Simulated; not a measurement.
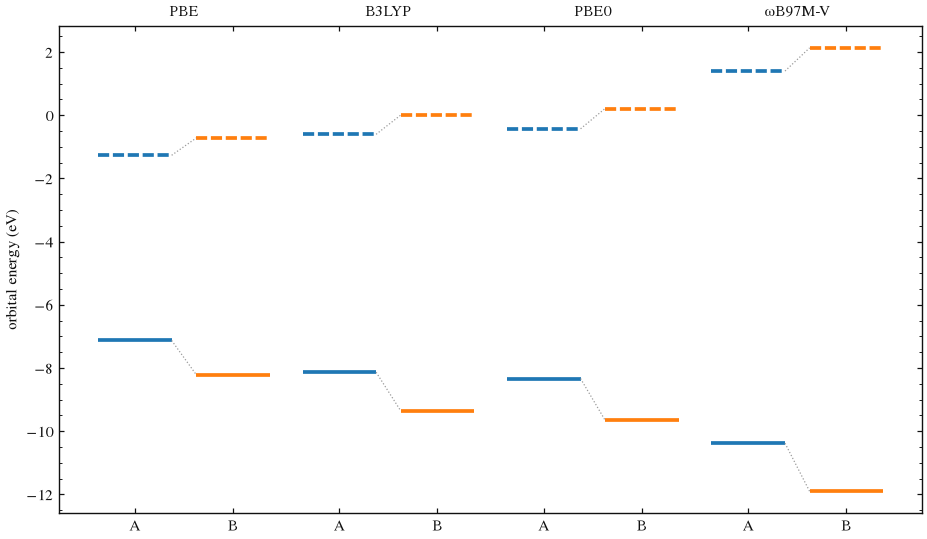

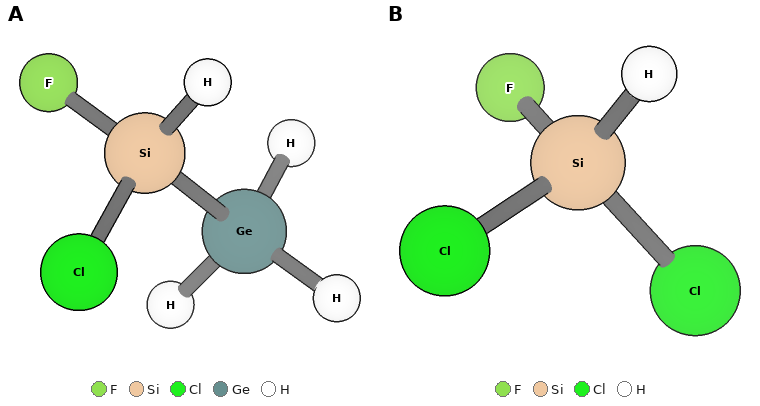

One change: A, GeSiH₄ClF (SMILES F[Si@@H](Cl)[GeH3]), becomes B, SiHCl₂F (SMILES F[SiH](Cl)Cl). GeH₃ on Si is replaced by Cl. HOMO (solid) and LUMO (dashed) computed in def2-TZVPP at PBE0-D4/def2-TZVP geometries, both minima by their frequencies, gas phase. Empty levels above zero depend strongly on the basis.

> What does the change do to HOMO and LUMO?

PBE: the HOMO falls by 1.08 eV, the LUMO rises by 0.55 eV, and the separation goes from 5.86 to 7.49 eV. B3LYP: the HOMO falls by 1.22 eV, the LUMO rises by 0.61 eV, and the separation goes from 7.53 to 9.36 eV. PBE0: the HOMO falls by 1.32 eV, the LUMO rises by 0.64 eV, and the separation goes from 7.91 to 9.87 eV. ωB97M-V: the HOMO falls by 1.52 eV, the LUMO rises by 0.73 eV, and the separation goes from 11.78 to 14.03 eV.

> Do the functionals agree on the effect?

They agree on the direction for both levels; the HOMO shift lies between −1.52 and −1.08 eV and the LUMO shift between 0.55 and 0.73 eV, while the separations themselves differ by up to 6.5 eV between functionals.
